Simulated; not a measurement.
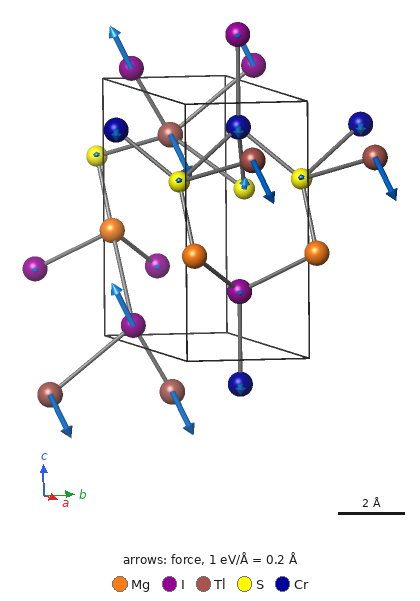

Starting geometry of an interface cell of composition MgTlCrS$_{2}$I$_{2}$ with the computed forces as blue arrows. The picture is a ball-and-stick view of the cell of the calculation, seen slightly off an axis.

The start is a stack structure.

Method: DFT, PAW plane waves, r2SCAN.

The input:
```yaml
crystal:
  lattice:
    - [7.369206, -0.111063, -0.082809]
    - [0.362366, 3.869032, -0.017832]
    - [-0.08509, -0.025619, 7.906319]
  atoms:
    - { symbol: Mg, position: [0.033941, 0.044911, 0.411796] }
    - { symbol: I, position: [0.824967, 0.551896, 0.247408] }
    - { symbol: I, position: [0.277949, 0.047335, 0.067116] }
    - { symbol: Tl, position: [0.288387, 0.355514, 0.806172] }
    - { symbol: S, position: [0.925629, 0.997291, 0.690905] }
    - { symbol: Cr, position: [0.804299, 0.565537, 0.884815] }
    - { symbol: S, position: [0.612163, 0.738517, 0.624181] }
kpoints:
  mp_grid: { grid: [3, 5, 3], shift: [0.0, 0.0, 0.5] }
magnetization:
  spin_polarized: true
scf:
  occupations: { method: fermi_dirac }
  lower_state_search: "off"
hamiltonian:
  pseudopotentials: { kind: paw }
  xc: r2scan
basis:
  ecutwfc: 500
  fft_grid_basis: typed
relax:
  max_steps: 40
output:
  forces: true
  stress: true
  eigenvalues: true
  populations: true
  elf: true
  write_potential: true
  volumetric_format: npy
  dos:
    e_range: [-12, 8]
    de: 0.05
    projected: { site_lists: { Cr: [Cr], I: [I], Mg: [Mg], S: [S], Tl: [Tl] } }
  bader: false
checkpoint:
  read: saved_state
```

Launched with:
```bash
dft run input.yaml --threads 2 --pin off --max-ram 4096MiB --backend cpu --events-out ev --progress --plain --runs-dir out
```

> What follows when this structure is relaxed?

It isn't relaxed: the largest force vector, on Tl atoms, is 7.51 eV/Å. The final displacements follow the starting forces only in part (cosine between the two patterns 0.36). The atom that moves furthest is I3 (1.72 Å along [1 −2 3]). Largest moves by element: I 1.72 Å, Cr 1.25 Å, S 1.04 Å, Tl 0.73 Å, Mg 0.66 Å. The lattice vectors keep their values. Among the contacts that change: I3–Tl4 2.400 → 3.400 Å, S5–S7 2.632 → 3.490 Å, Mg1–I3 3.299 → 2.662 Å, Tl4–S7 3.565 → 2.980 Å. Among the angles between lasting bonds that change: I3–Mg1–S5 166.3° → 110.9°, I2–Cr6–S7 146.4° → 95.0°, S5–Cr6–S7 84.6° → 132.5°. The energy falls by 4.516 eV per cell of the calculation in 17 accepted moves (18 points after the start). The largest force component goes from 6.8 to 0.0045 eV/Å. 1 step only repeated the SCF at the same geometry. The run took 51 min on 2 threads of Arm Neoverse N1, on a shared host, peak memory 1.4 GiB.
